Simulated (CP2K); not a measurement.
# Near-edge X-ray absorption of azetidine by TDDFT, part 2 of 2

Where do the core excitations of azetidine lie (C K edge), and which settings decide that?

CP2K 2026.2; core excitations of azetidine by linear-response TDDFT with core-valence separation.

So far. Step 2 (Relaxing the start structure): The optimisation converged. Bond lengths (Å): C1–C2 1.548, C1–C4 1.549, C2–N3 1.493, N3–C4 1.493, C–H 1.095 to 1.105, N–H 1.022. Step 4 (GW2X correction, C K edge): Against PBEh(45%) in aug-cc-pVDZ, the leading lines move by +6.02 eV (C1, to 290.27) and +6.05 eV (C2, to 290.38).

## 5. Another functional, C K edge

Level of this step: core excitations by linear-response TDDFT with core-valence separation, all-electron GAPW, PBEh(60%) (CP2K).

Changed: functional from PBEh(45%) to PBEh(60%).

The input, run.inp:

```
&GLOBAL
  PROJECT mol
  RUN_TYPE ENERGY
  PRINT_LEVEL LOW
  PREFERRED_DIAG_LIBRARY SCALAPACK
&END GLOBAL
&FORCE_EVAL
  &DFT
    BASIS_SET_FILE_NAME EMSL_BASIS_SETS
    POTENTIAL_FILE_NAME POTENTIAL
    AUTO_BASIS RI_XAS MEDIUM
    CHARGE 0
    &MGRID
      CUTOFF 300
      REL_CUTOFF 50
      NGRIDS 5
    &END MGRID
    &QS
      METHOD GAPW
    &END QS
    &POISSON
      PERIODIC NONE
      PSOLVER WAVELET
    &END POISSON
    &SCF
      SCF_GUESS ATOMIC
      EPS_SCF 1.0E-07
      MAX_SCF 60
    &END SCF
    &XC
      &XC_FUNCTIONAL
        &HYB_GGA_XC_PBEH
          _BETA 0.60
        &END HYB_GGA_XC_PBEH
      &END XC_FUNCTIONAL
      &HF
        FRACTION 0.6
        &MEMORY
          MAX_MEMORY 3600
        &END MEMORY
      &END HF
    &END XC
    &XAS_TDP
      &DONOR_STATES
        DEFINE_EXCITED BY_INDEX
        ATOM_LIST 1 2
        STATE_TYPES 1s 1s
        N_SEARCH 4
        LOCALIZE
      &END DONOR_STATES
      TAMM_DANCOFF T
      N_EXCITED 30
      GRID C 150 200
      &KERNEL
        RI_REGION 3
        &XC_FUNCTIONAL
          &HYB_GGA_XC_PBEH
            _BETA 0.60
          &END HYB_GGA_XC_PBEH
        &END XC_FUNCTIONAL
        &EXACT_EXCHANGE
          FRACTION 0.6
        &END EXACT_EXCHANGE
      &END KERNEL
    &END XAS_TDP
    &LOCALIZE
    &END LOCALIZE
  &END DFT
  &SUBSYS
    &CELL
      ABC 12 12 12
      PERIODIC NONE
    &END CELL
    &TOPOLOGY
      &CENTER_COORDINATES
      &END CENTER_COORDINATES
    &END TOPOLOGY
    &COORD
      C    -0.011746    0.824383   -0.539582
      C     1.057426   -0.096874    0.097150
      N     0.030246   -1.176999    0.174050
      C    -1.054257   -0.158474    0.050232
      H    -0.049162    1.864621   -0.200102
      H     0.015079    0.796719   -1.634693
      H     1.943510   -0.352186   -0.501633
      H     1.389895    0.278556    1.081666
      H     0.026113   -1.714278    1.043246
      H    -1.451396    0.197983    1.017491
      H    -1.895707   -0.463450   -0.587823
    &END COORD
    &KIND C
      BASIS_SET aug-cc-pVDZ
      POTENTIAL ALL
    &END KIND
    &KIND N
      BASIS_SET aug-cc-pVDZ
      POTENTIAL ALL
    &END KIND
    &KIND H
      BASIS_SET aug-cc-pVDZ
      POTENTIAL ALL
    &END KIND
  &END SUBSYS
&END FORCE_EVAL
```

Command:

```
OMP_NUM_THREADS=2 cp2k.psmp -i run.inp -o run.out
```

Numbers of over 12 decimals in the logs are rounded to 6 here.

Log:

```text
 [... SCF ...]
 Total energy:                                              -173.097318
 [...]
  # Start of calculations for donor state of type 1s for atom   1 of kind C
    The following localized MO(s) have been associated with the donor state(s)
    based on the overlap with the components of a minimal STO basis:
                                             Spin   MO index     overlap(sum)
                                                1          4          0.99260
[...]
Mulliken population analysis retricted to the associated MO(s) yields:
                                                  Spin  MO index     charge
                                                     1         3      0.994
    Calculations done:
    First singlet XAS excitation energy (eV):                288.979546
  !===========================================================================!
  !     End of TDDFPT driven X-rays absorption spectroscopy calculations      !
  !===========================================================================!
 ENERGY| Total FORCE_EVAL ( QS ) energy [hartree]           -173.097318
```

Wall time 53 s (2 threads of Arm Neoverse V1, shared host); peak memory 1.5 GiB; 91 s of CPU time.

Against PBEh(45%) in aug-cc-pVDZ, the leading line moves by +4.65 eV, to 288.98 eV; the strength of C2's goes from 0.0127 to 0.0320, so the two may not be the same state. For C1 the rule picks another line of the list in the two runs, so no shift is given. The next line of C2 over the strength cut lies 0.27 eV higher, against 0.37.

## 6. Another basis, C K edge

Changed: basis from aug-cc-pVDZ to 6-31G*.

The input, run.inp:

```
&GLOBAL
  PROJECT mol
  RUN_TYPE ENERGY
  PRINT_LEVEL LOW
  PREFERRED_DIAG_LIBRARY SCALAPACK
&END GLOBAL
&FORCE_EVAL
  &DFT
    BASIS_SET_FILE_NAME EMSL_BASIS_SETS
    POTENTIAL_FILE_NAME POTENTIAL
    AUTO_BASIS RI_XAS MEDIUM
    CHARGE 0
    &MGRID
      CUTOFF 300
      REL_CUTOFF 50
      NGRIDS 5
    &END MGRID
    &QS
      METHOD GAPW
    &END QS
    &POISSON
      PERIODIC NONE
      PSOLVER WAVELET
    &END POISSON
    &SCF
      SCF_GUESS ATOMIC
      EPS_SCF 1.0E-07
      MAX_SCF 60
    &END SCF
    &XC
      &XC_FUNCTIONAL
        &HYB_GGA_XC_PBEH
          _BETA 0.45
        &END HYB_GGA_XC_PBEH
      &END XC_FUNCTIONAL
      &HF
        FRACTION 0.45
        &MEMORY
          MAX_MEMORY 3600
        &END MEMORY
      &END HF
    &END XC
    &XAS_TDP
      &DONOR_STATES
        DEFINE_EXCITED BY_INDEX
        ATOM_LIST 1 2
        STATE_TYPES 1s 1s
        N_SEARCH 4
        LOCALIZE
      &END DONOR_STATES
      TAMM_DANCOFF T
      N_EXCITED 30
      GRID C 150 200
      &KERNEL
        RI_REGION 3
        &XC_FUNCTIONAL
          &HYB_GGA_XC_PBEH
            _BETA 0.45
          &END HYB_GGA_XC_PBEH
        &END XC_FUNCTIONAL
        &EXACT_EXCHANGE
          FRACTION 0.45
        &END EXACT_EXCHANGE
      &END KERNEL
    &END XAS_TDP
    &LOCALIZE
    &END LOCALIZE
  &END DFT
  &SUBSYS
    &CELL
      ABC 12 12 12
      PERIODIC NONE
    &END CELL
    &TOPOLOGY
      &CENTER_COORDINATES
      &END CENTER_COORDINATES
    &END TOPOLOGY
    &COORD
      C    -0.011746    0.824383   -0.539582
      C     1.057426   -0.096874    0.097150
      N     0.030246   -1.176999    0.174050
      C    -1.054257   -0.158474    0.050232
      H    -0.049162    1.864621   -0.200102
      H     0.015079    0.796719   -1.634693
      H     1.943510   -0.352186   -0.501633
      H     1.389895    0.278556    1.081666
      H     0.026113   -1.714278    1.043246
      H    -1.451396    0.197983    1.017491
      H    -1.895707   -0.463450   -0.587823
    &END COORD
    &KIND C
      BASIS_SET 6-31G*
      POTENTIAL ALL
    &END KIND
    &KIND N
      BASIS_SET 6-31G*
      POTENTIAL ALL
    &END KIND
    &KIND H
      BASIS_SET 6-31G*
      POTENTIAL ALL
    &END KIND
  &END SUBSYS
&END FORCE_EVAL
```

Log:

```text
 [... SCF ...]
 Total energy:                                              -173.049050
 [...]
  # Start of calculations for donor state of type 1s for atom   1 of kind C
    The following localized MO(s) have been associated with the donor state(s)
    based on the overlap with the components of a minimal STO basis:
                                             Spin   MO index     overlap(sum)
                                                1          4          0.99727
[...]
Mulliken population analysis retricted to the associated MO(s) yields:
                                                  Spin  MO index     charge
                                                     1         3      0.998
    Calculations done:
    First singlet XAS excitation energy (eV):                285.166338
  !===========================================================================!
  !     End of TDDFPT driven X-rays absorption spectroscopy calculations      !
  !===========================================================================!
 ENERGY| Total FORCE_EVAL ( QS ) energy [hartree]           -173.049050
```

Run time: 30 s. Hardware: 2 threads; peak memory 1 GiB.

Against PBEh(45%) in aug-cc-pVDZ, the leading line moves by +0.84 eV, to 285.17 eV; the strength of C2's goes from 0.0127 to 0.0382, so the two may not be the same state. For C1 the rule picks another line of the list in the two runs, so no shift is given. The next line of C2 over the strength cut lies 0.64 eV higher, against 0.37.

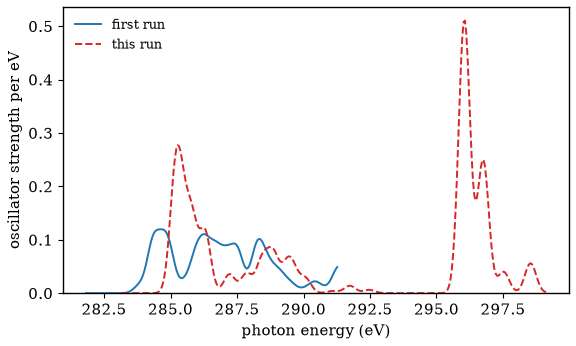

This run beside the first.

## 7. Another input, C K edge

In this try the input is made faulty on purpose, to show what that does.

The input, run.inp:

```
&GLOBAL
  PROJECT mol
  RUN_TYPE ENERGY
  PRINT_LEVEL LOW
  PREFERRED_DIAG_LIBRARY SCALAPACK
&END GLOBAL
&FORCE_EVAL
  &DFT
    BASIS_SET_FILE_NAME EMSL_BASIS_SETS
    POTENTIAL_FILE_NAME POTENTIAL
    AUTO_BASIS RI_XAS MEDIUM
    CHARGE 0
    &MGRID
      CUTOFF 300
      REL_CUTOFF 50
      NGRIDS 5
    &END MGRID
    &QS
      METHOD GAPW
    &END QS
    &POISSON
      PERIODIC NONE
      PSOLVER WAVELET
    &END POISSON
    &SCF
      SCF_GUESS ATOMIC
      EPS_SCF 1.0E-07
      MAX_SCF 60
    &END SCF
    &XC
      &XC_FUNCTIONAL
        &HYB_GGA_XC_PBEH
          _BETA 0.45
        &END HYB_GGA_XC_PBEH
      &END XC_FUNCTIONAL
      &HF
        FRACTION 0.45
        &MEMORY
          MAX_MEMORY 3600
        &END MEMORY
      &END HF
    &END XC
    &XAS_TDP
      &DONOR_STATES
        DEFINE_EXCITED BY_INDEX
        ATOM_LIST 1 2
        STATE_TYPES 1s 1s
        N_SEARCH 4
        LOCALIZE
      &END DONOR_STATES
      TAMM_DANCOFF T
      N_EXCITED 30
      GRID C 150 200
      &KERNEL
        RI_REGION 3
        &XC_FUNCTIONAL
          &HYB_GGA_XC_PBEH
            _BETA 0.45
          &END HYB_GGA_XC_PBEH
        &END XC_FUNCTIONAL
        &EXACT_EXCHANGE
          FRACTION 0.45
        &END EXACT_EXCHANGE
      &END KERNEL
    &END XAS_TDP
    &LOCALIZE
    &END LOCALIZE
  &END DFT
  &SUBSYS
    &CELL
      ABC 12 12 12
      PERIODIC NONE
    &END CELL
    &TOPOLOGY
      &CENTER_COORDINATES
      &END CENTER_COORDINATES
    &END TOPOLOGY
    &COORD
      C    -0.011746    0.824383   -0.539582
      C     1.057426   -0.096874    0.097150
      N     0.030246   -1.176999    0.174050
      C    -1.054257   -0.158474    0.050232
      H    -0.049162    1.864621   -0.200102
      H     0.015079    0.796719   -1.634693
      H     1.943510   -0.352186   -0.501633
      H     1.389895    0.278556    1.081666
      H     0.026113   -1.714278    1.043246
      H    -1.451396    0.197983    1.017491
      H    -1.895707   -0.463450   -0.587823
    &END COORD
    &KIND C
      BASIS_SET 3-21G*
      POTENTIAL ALL
    &END KIND
    &KIND N
      BASIS_SET 3-21G*
      POTENTIAL ALL
    &END KIND
    &KIND H
      BASIS_SET 3-21G*
      POTENTIAL ALL
    &END KIND
  &END SUBSYS
&END FORCE_EVAL
```

Log:

```text
 [... SCF ...]
 Total energy:                                              -172.100848
 [...]
  # Start of calculations for donor state of type 1s for atom   1 of kind C
    The following localized MO(s) have been associated with the donor state(s)
    based on the overlap with the components of a minimal STO basis:
                                             Spin   MO index     overlap(sum)
                                                1          4          0.99161
[...]
Mulliken population analysis retricted to the associated MO(s) yields:
                                                  Spin  MO index     charge
                                                     1         3      0.994
    Calculations done:
    First singlet XAS excitation energy (eV):                283.914906
  !===========================================================================!
  !     End of TDDFPT driven X-rays absorption spectroscopy calculations      !
  !===========================================================================!
 ENERGY| Total FORCE_EVAL ( QS ) energy [hartree]           -172.100848
```

Run time: 23 s. Hardware: 2 threads; peak memory 1 GiB.

The input has a fault: the basis is far too small. Against PBEh(45%) in aug-cc-pVDZ, the leading line moves by -0.41 eV, to 283.92 eV; the strength of C2's goes from 0.0127 to 0.0407, so the two may not be the same state. For C1 the rule picks another line of the list in the two runs, so no shift is given. The next line of C2 over the strength cut lies 0.87 eV higher, against 0.37.

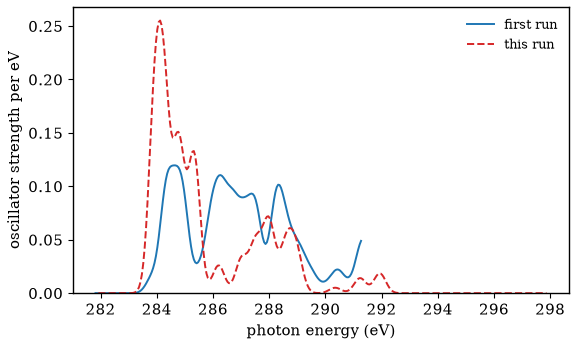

This run beside the first.

## 8. The C K edge level by level

```tsv
level	exact exchange (%)	C1 (eV)	C2 (eV)
PBEh(45%)	45	284.25*	284.33
PBEh(60%)	60	288.59	288.98
PBEh(45%) + GW2X	45	290.27*	290.38
```

Leading lines; a star marks one with a weaker line over the strength cut below it.

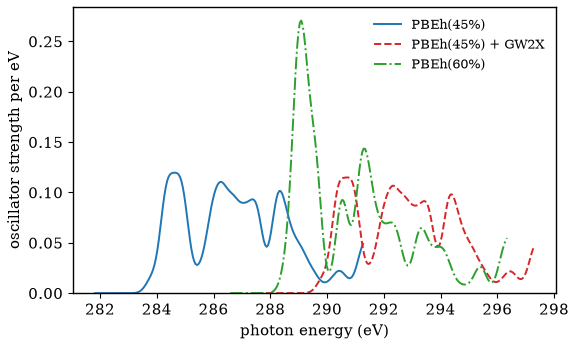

The spectrum at each level.

## 9. Results

```
C 1s ionisation energy, PBEh(45%) + GW2X  : C1 291.79 and C2 292.47 eV
C K edge, leading lines, PBEh(45%) + GW2X : C1 290.27 eV and C2 290.38 eV
```

In words: At PBEh(45%) + GW2X the leading lines run from C1 (bonded to 2 C and 2 H) to C2 (bonded to C, N and 2 H) over 0.11 eV. Lines are vertical, at one geometry, with no vibrational structure. GW2X ionisation energies and lines can be off by 1 to 2 eV either way, and a good line position may hide errors that cancel. These values hold no scalar relativity, about 0.1 eV for C 1s. Rydberg lines, and the discretised continuum above threshold, depend on the basis and the box.

[Banner, clock and machine lines of the logs are left out without a mark of their own.]

[Logs are printed without paths, hosts, clocks, repeated set-up lines and the standing remarks that a program may print on its own settings, such as how far it seeks lower states.]

[Hosts, paths, dates, database ids (printed as entryN), source tags and the programs' standing remarks are cut or masked in the printed files.]
